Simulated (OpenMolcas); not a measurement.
# C4N2 (2-butynedinitrile): levels of theory compared

We compute a comparison of 3 runs (MP2/def2-SVP, MP2/def2-SVPD, RI-MP2/def2-TZVP) of C4N2 (2-butynedinitrile). 

The results are computed with OpenMolcas 26.06.

4 further runs of the same task are left out: 4 that didn't finish.

### 1 The system as given

The species is C4N2 (6 atoms), meant as a singlet with charge 0. SMILES: `N#CC#CC#N`. The coordinates come from a GFN2-xTB relaxation.

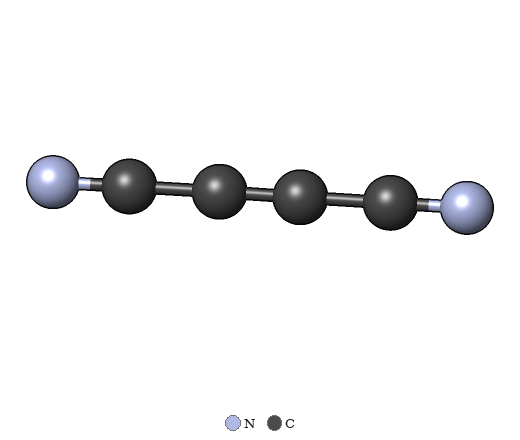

Viewed from a chosen angle; nitrogen light blue, carbon dark grey.

### 2 Energy and forces at MP2/def2-SVP (run 1)

The input, job.input:

```
&GATEWAY
 BasLib = $CurrDir
 Coord
 6
 bohr
 N      0.03290013    -5.69773214     1.48277360
 C      0.02209090    -3.59516616     0.94100802
 C      0.00869274    -1.11112117     0.28927928
 C     -0.01545796     1.11382348    -0.27839445
 C     -0.02116493     3.59626220    -0.93677503
 N     -0.02706088     5.69393379    -1.49789141
 Basis = def2-SVP
 Group = NoSym

&SEWARD

&SCF
 PrOrbitals = 1 1

&MBPT2
 Frozen = 6
 Grdt

&ALASKA
```

The basis set def2-SVP is read from a file made from the Basis Set Exchange's data (not shown).

Launch:

```bash
$ export MOLCAS_MEM=1860
$ pymolcas job.input > job.log
```

What it wrote:

```text
--- Start Module: gateway ---
[...]
--- Stop Module: gateway /rc=_RC_ALL_IS_WELL_ ---
[...]
      Basis functions           84
[...]
       Convergence after  12 Iterations
[...]
::    Total SCF energy                               -260.0604426092
[...]
      Total spin, S                                     0.0000000000
[...]
      Total electronic charge=   38.000000
      Total            charge=   -0.000000
[...]
--- Start Module: mbpt2 ---
[...]
WARNING!
Default frozen orbitals as non valence orbitals is overwritten by user input.
Default values:   6
[...]
       Reference weight ( Cref**2 )         =        0.75826
::    Total MBPT2 energy                             -260.8604326194
[...]
      Dipole Moment (debye):
      Origin of the operator (angstrom)=    0.0001   -0.0001   -0.0002
                   X= -4.6341E-03               Y=  3.7572E-03               Z=  1.4639E-02           Total=  1.5808E-02
      Quadrupole Moment (debye*angstrom):
[...]
      Total MBPT2 calculations                           3.73      4.39
--- Stop Module: mbpt2 /rc=_RC_ALL_IS_WELL_ ---
[...]
--- Start Module: alaska ---
[...]
 *              Molecular gradients               *
 **************************************************
  Irreducible representation: a
 ------------------------------------------------------------------------------------------
                              X                       Y                       Z
 ------------------------------------------------------------------------------------------
  N1               -4.12168700843485E-04    7.82534157477777E-02   -2.03582727814524E-02
  C2                2.07148246881976E-04   -5.55789447621731E-02    1.47174092833846E-02
  C3                1.49398439493686E-04    1.36496902788972E-02   -4.04661634431713E-03
  C4               -2.35779969892880E-04   -1.37671952072758E-02    3.86689594350909E-03
  C5                1.04698237627012E-04    5.53644395804396E-02   -1.49392248606770E-02
  N6                1.86703746734691E-04   -7.79214056377100E-02    2.07598087595366E-02
 ------------------------------------------------------------------------------------------
--- Stop Module: alaska /rc=_RC_ALL_IS_WELL_ ---
[...]
```

Run time: 11 s. Hardware: 1 thread of Arm Neoverse V2, shared host; peak memory 0.46 GiB.

### 3 Energy and gradient at MP2/def2-SVPD (run 2)

The input, job.inp:

```
* C4N2 MP2

&GATEWAY
 BasLib=$CurrDir
 Coord
 6
 bohr
 N      0.03290013    -5.69773214     1.48277360
 C      0.02209090    -3.59516616     0.94100802
 C      0.00869274    -1.11112117     0.28927928
 C     -0.01545796     1.11382348    -0.27839445
 C     -0.02116493     3.59626220    -0.93677503
 N     -0.02706088     5.69393379    -1.49789141
 Basis=def2-SVPD
 Group=NoSym

&SEWARD

&SCF
 PrOrbitals=1 1

&MBPT2
 Frozen=6
 Grdt

&ALASKA
```

The basis set def2-SVPD is read from a file made from the Basis Set Exchange's data (not shown).

Launch:

```bash
$ export MOLCAS_MEM=1860
$ pymolcas job.inp > job.log
```

What it wrote:

```text
--- Start Module: gateway ---
[...]
--- Stop Module: gateway /rc=_RC_ALL_IS_WELL_ ---
[...]
      Basis functions          120
[...]
       Convergence after  12 Iterations
[...]
::    Total SCF energy                               -260.0663526373
[...]
      Total spin, S                                     0.0000000000
[...]
      Total electronic charge=   38.000000
      Total            charge=   -0.000000
[...]
--- Start Module: mbpt2 ---
[...]
WARNING!
Default frozen orbitals as non valence orbitals is overwritten by user input.
Default values:   6
[...]
       Reference weight ( Cref**2 )         =        0.74910
::    Total MBPT2 energy                             -260.8974999086
[...]
      Dipole Moment (debye):
      Origin of the operator (angstrom)=    0.0001   -0.0001   -0.0002
                   X= -4.9911E-03               Y=  4.0015E-03               Z=  1.5529E-02           Total=  1.6795E-02
      Quadrupole Moment (debye*angstrom):
[...]
      Total MBPT2 calculations                          17.28     19.98
--- Stop Module: mbpt2 /rc=_RC_ALL_IS_WELL_ ---
[...]
--- Start Module: alaska ---
[...]
 *              Molecular gradients               *
 **************************************************
  Irreducible representation: a
 ------------------------------------------------------------------------------------------
                              X                       Y                       Z
 ------------------------------------------------------------------------------------------
  N1               -4.39942716405808E-04    8.08621016015785E-02   -2.10007484660517E-02
  C2                3.04952626217811E-04   -6.08265313869740E-02    1.59637204347500E-02
  C3               -6.97804778937439E-06    1.68961674380075E-02   -4.70138362304917E-03
  C4               -9.41918417114995E-05   -1.69972077729863E-02    4.56485696678843E-03
  C5                1.69933571155245E-05    6.05897758284701E-02   -1.62605626484789E-02
  N6                2.19166622577663E-04   -8.05243057080745E-02    2.14341173360770E-02
 ------------------------------------------------------------------------------------------
--- Stop Module: alaska /rc=_RC_ALL_IS_WELL_ ---
[...]
```

Run time: 39 s. Hardware: 1 thread of Arm Neoverse V2, shared host; peak memory 0.89 GiB.

### 4 Energy and forces at RI-MP2/def2-TZVP (RICD fitting) (run 3)

The input, job.input:

```
>>> EXPORT MOLCAS_PRINT=2
&GATEWAY
BASLIB = $CurrDir
COORD
6
bohr
N      0.03290013    -5.69773214     1.48277360
C      0.02209090    -3.59516616     0.94100802
C      0.00869274    -1.11112117     0.28927928
C     -0.01545796     1.11382348    -0.27839445
C     -0.02116493     3.59626220    -0.93677503
N     -0.02706088     5.69393379    -1.49789141
BASIS = def2-TZVP
GROUP = NoSym
RICD
&SEWARD
&SCF
PRORBITALS = 1 1
&MBPT2
FROZEN = 6
GRDT
&ALASKA
```

The basis set def2-TZVP is read from a file made from the Basis Set Exchange's data (not shown).

Launch:

```bash
$ export MOLCAS_MEM=1860
$ pymolcas job.input > job.log
```

What it wrote:

```text
--- Start Module: gateway ---
[...]
--- Stop Module: gateway /rc=_RC_ALL_IS_WELL_ ---
[...]
      Basis functions          186
[...]
       Convergence after  12 Iterations
[...]
::    Total SCF energy                               -260.3623325853
[...]
      Total spin, S                                     0.0000000000
[...]
      Total electronic charge=   38.000000
      Total            charge=   -0.000000
[...]
--- Start Module: mbpt2 ---
[...]
WARNING!
Default frozen orbitals as non valence orbitals is overwritten by user input.
Default values:   6
[...]
       Reference weight ( Cref**2 )         =        0.73722
::    Total MBPT2 energy                             -261.3223930401
[...]
      Dipole Moment (debye):
      Origin of the operator (angstrom)=    0.0001   -0.0001   -0.0002
                   X= -4.8421E-03               Y=  3.8474E-03               Z=  1.4919E-02           Total=  1.6150E-02
      Quadrupole Moment (debye*angstrom):
[...]
--- Stop Module: mbpt2 /rc=_RC_ALL_IS_WELL_ ---
[...]
--- Start Module: alaska ---
[...]
 *              Molecular gradients               *
 **************************************************
  Irreducible representation: a
 ------------------------------------------------------------------------------------------
                              X                       Y                       Z
 ------------------------------------------------------------------------------------------
  N1               -3.52570466603072E-04    5.89815150195108E-02   -1.53289974097977E-02
  C2                1.55745894779548E-04   -4.83401356462108E-02    1.29467420397359E-02
  C3                2.42725152604942E-04    3.49535918636512E-03   -1.45045272058753E-03
  C4               -3.53409081551542E-04   -3.61785030525574E-03    1.26106018182337E-03
  C5                1.09741528175031E-04    4.81906392568665E-02   -1.29965645228339E-02
  N6                1.97766972594937E-04   -5.87095275114287E-02    1.55682124316456E-02
 ------------------------------------------------------------------------------------------
--- Stop Module: alaska /rc=_RC_ALL_IS_WELL_ ---
[...]
```

It took 2.1 min on 1 thread of Arm Neoverse V2, shared host; peak memory 0.75 GiB.

### 5 The series

| run | level | integral approximation | energy (Eh) | dipole moment (D) of the reference | HOMO energy (eV) | LUMO energy (eV) | wall time |
| --- | --- | --- | --- | --- | --- | --- | --- |
| 1 | MP2/def2-SVP | none | -260.860433 | 0.02 | -12.06 | 0.51 | 11 s |
| 2 | MP2/def2-SVPD | none | -260.897500 | 0.02 | -12.09 | 0.42 | 39 s |
| 3 | RI-MP2/def2-TZVP (RICD fitting) | RICD | -261.322393 | 0.02 | -12.01 | 0.45 | 2.1 min |

### 6 Outcome

```
                                          quantity          value
                               run 3: total energy  -261.32239 Eh
         run 3: dipole moment (mean-field density)         0.02 D
        run 3: HOMO energy (Hartree–Fock orbitals)      -12.01 eV
        run 3: LUMO energy (Hartree–Fock orbitals)        0.45 eV
      run 3: HOMO–LUMO gap (Hartree–Fock orbitals)       12.46 eV
run 3: correlation energy (6 core orbitals frozen)     -960.1 mEh
                   run 3: largest force on an atom     3.134 eV/Å
```

All runs together took 2.9 min, the longest 2.1 min.
